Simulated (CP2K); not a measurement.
**NO+ (nitrosonium) at PM3**

What is the vertical singlet–triplet gap of NO+ (nitrosonium) at PM3? 

The results are computed with CP2K 2026.2.

12 further runs of the same task are left out: 10 that didn't finish, 2 set aside as unsound or not needed.

## Step 1: The molecule

NO+ has 2 atoms, charge +1, and is taken as a singlet. SMILES: `N#[O+]`. The bond length is the measured one.

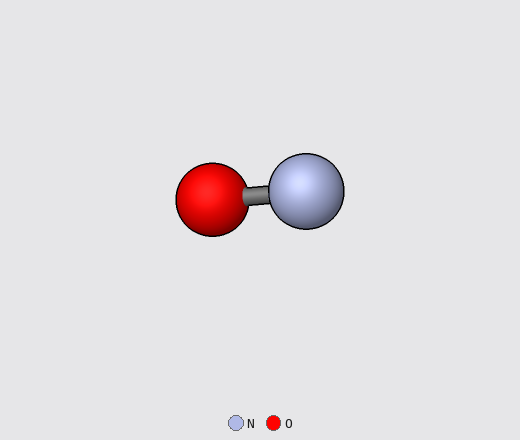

The structure, seen from a chosen angle (nitrogen light blue, oxygen red).

## Step 2: A single-point energy at PM3

File calc.inp:

```
&GLOBAL
   PROJECT_NAME calc
   RUN_TYPE ENERGY
   PRINT_LEVEL MEDIUM
&END

&FORCE_EVAL
   METHOD QUICKSTEP
   &DFT
      CHARGE 1
      &QS
         METHOD PM3
         EPS_DEFAULT 1.0E-10
         &SE
            &COULOMB
               CUTOFF [angstrom] 50
               RC_RANGE [angstrom] 0
            &END
            &EXCHANGE
               CUTOFF [angstrom] 50
               RC_RANGE [angstrom] 0
            &END
         &END
      &END
      # no periodic images
      &POISSON
         PERIODIC NONE
         POISSON_SOLVER ANALYTIC
      &END
      &SCF
         SCF_GUESS ATOMIC
         EPS_SCF 1.0E-06
         MAX_SCF 40
         &OT
            MINIMIZER DIIS
            PRECONDITIONER FULL_ALL
         &END
         &OUTER_SCF
            EPS_SCF 1.0E-06
            MAX_SCF 5
         &END
      &END
      # extra output
      &PRINT
         &MOMENTS
            PERIODIC F
            REFERENCE COM
            MAX_MOMENT 1
         &END
         &MO_CUBES
            NLUMO 5
            NHOMO -1
            WRITE_CUBE F
         &END
         &HIRSHFELD OFF
         &END
      &END
   &END
   &SUBSYS
      &CELL
         ABC 16 16 17.1
         PERIODIC NONE
      &END
      &COORD
         N      0.000000     0.000000     0.000000
         O      0.000000     0.000000     1.063220
      &END
      &TOPOLOGY
         &CENTER_COORDINATES
         &END
      &END
   &END
&END
```

Launch:

```bash
OMP_NUM_THREADS=1 cp2k.psmp -i calc.inp > calc.out 2>&1
```

The log of the run:

```text
CP2K| version string:                                       CP2K version 2026.2
[...]
 GLOBAL| Method name                                                        CP2K
[...]
 GLOBAL| Run type                                                         ENERGY
[...]
                             - Atoms:                                          2
[...]
                             - Spherical basis functions:                      8
[...]
 Number of electrons:                                                         10
[...]
     1 OT DIIS     0.15E+00    0.0     0.52245515       -14.9367177618 -1.49E+01
[...]
    17 OT DIIS     0.15E+00    0.0     0.00000091       -16.3203056110 -1.58E-11
  *** SCF run converged in    17 steps ***
  Core-core repulsion energy [eV]:                            311.80255171100055
  Core Hamiltonian energy [eV]:                              -688.00755926214015
  Two-electron integral energy [eV]:                         -135.78618617488334
  Electronic energy [eV]:                                    -755.90065234958183
  Total energy [eV]:                                         -444.09810063858134
  Atomic reference energy [eV]:                               454.43884787057942
  Heat of formation [kcal/mol]:                               238.46331505447375
[...]
 SE_DIPOLE| Moment [Debye]         -0.00000042       0.00000209       0.26509484
 SE_DIPOLE| Derivative [a.u.]       0.00000000       0.00000000       0.00000000
 *** WARNING in qs_scf_post_se.F:140 :: Printing of MO cube files not ***
 *** implemented for Semi-Empirical method.                           ***
 ENERGY| Total FORCE_EVAL ( QS ) energy [hartree]            -16.320305611049641
[...]
```

It took 0.38 s on 1 thread of Arm Neoverse V1, shared host.

## Step 3: The triplet

File gas.inp:

```
&GLOBAL
   PROJECT_NAME gas
   RUN_TYPE ENERGY
   PRINT_LEVEL MEDIUM
&END GLOBAL
&FORCE_EVAL
   METHOD Quickstep
   &DFT
      CHARGE 1
      MULTIPLICITY 3
      UKS T
      &QS
         METHOD PM3
         EPS_DEFAULT 1.0E-10
         &SE
            &COULOMB
               CUTOFF [angstrom] 50
               RC_RANGE [angstrom] 0
            &END COULOMB
            &EXCHANGE
               CUTOFF [angstrom] 50
               RC_RANGE [angstrom] 0
            &END EXCHANGE
         &END SE
      &END QS
      &POISSON
         PERIODIC NONE
         POISSON_SOLVER ANALYTIC
      &END POISSON
      # SCF settings
      &SCF
         SCF_GUESS ATOMIC
         EPS_SCF 1.0E-06
         MAX_SCF 40
         &OT
            MINIMIZER DIIS
            PRECONDITIONER FULL_ALL
         &END OT
         &OUTER_SCF
            EPS_SCF 1.0E-06
            MAX_SCF 5
         &END OUTER_SCF
      &END SCF
      &PRINT
         &MOMENTS
            PERIODIC F
            REFERENCE COM
            MAX_MOMENT 1
         &END MOMENTS
         &MO_CUBES
            NLUMO 5
            NHOMO -1
            WRITE_CUBE F
         &END MO_CUBES
         &HIRSHFELD OFF
         &END HIRSHFELD
      &END PRINT
   &END DFT
   &SUBSYS
      &CELL
         ABC 16 16 17.1
         PERIODIC NONE
      &END CELL
      &COORD
         N      0.000000     0.000000     0.000000
         O      0.000000     0.000000     1.063220
      &END COORD
      &TOPOLOGY
         &CENTER_COORDINATES
         &END CENTER_COORDINATES
      &END TOPOLOGY
   &END SUBSYS
&END FORCE_EVAL
```

Launch:

```bash
OMP_NUM_THREADS=1 cp2k.psmp -i gas.inp -o gas.out
```

The log of the run:

```text
CP2K| version string:                                       CP2K version 2026.2
[...]
 GLOBAL| Method name                                                        CP2K
[...]
 GLOBAL| Run type                                                         ENERGY
[...]
                             - Atoms:                                          2
[...]
                             - Spherical basis functions:                      8
[...]
 Number of electrons:                                                          6
[...]
     1 OT DIIS     0.15E+00    0.0     0.25796919       -14.8439508413 -1.48E+01
[...]
     8 OT DIIS     0.15E+00    0.0     0.00000092       -16.1573192348 -3.77E-10
  *** SCF run converged in     8 steps ***
  Core-core repulsion energy [eV]:                            311.80255171100055
  Core Hamiltonian energy [eV]:                              -689.05073344928610
  Two-electron integral energy [eV]:                         -124.82966810337773
  Electronic energy [eV]:                                    -751.46556750097500
  Total energy [eV]:                                         -439.66301578997445
  Atomic reference energy [eV]:                               454.43884787057942
  Heat of formation [kcal/mol]:                               340.73880944757082
[...]
 SE_DIPOLE| Moment [Debye]         -0.00000360      -0.00000113       2.94796666
 SE_DIPOLE| Derivative [a.u.]       0.00000000       0.00000000       0.00000000
 *** WARNING in qs_scf_post_se.F:140 :: Printing of MO cube files not ***
 *** implemented for Semi-Empirical method.                           ***
 ENERGY| Total FORCE_EVAL ( QS ) energy [hartree]            -16.157319234759989
[...]
```

It took 0.93 s on 1 thread of Arm Neoverse V1, shared host.

## Step 4: What came out

Level: PM3.

```
                                        quantity           value
                           singlet: total energy    -16.32031 Eh
                      singlet: heat of formation  238.5 kcal/mol
                           triplet: total energy    -16.15732 Eh
                      triplet: heat of formation  340.7 kcal/mol
vertical energy of the triplet above the singlet        4.435 eV
```

**Reading.** At this shape the triplet lies 4.44 eV (102 kcal/mol) above the singlet.
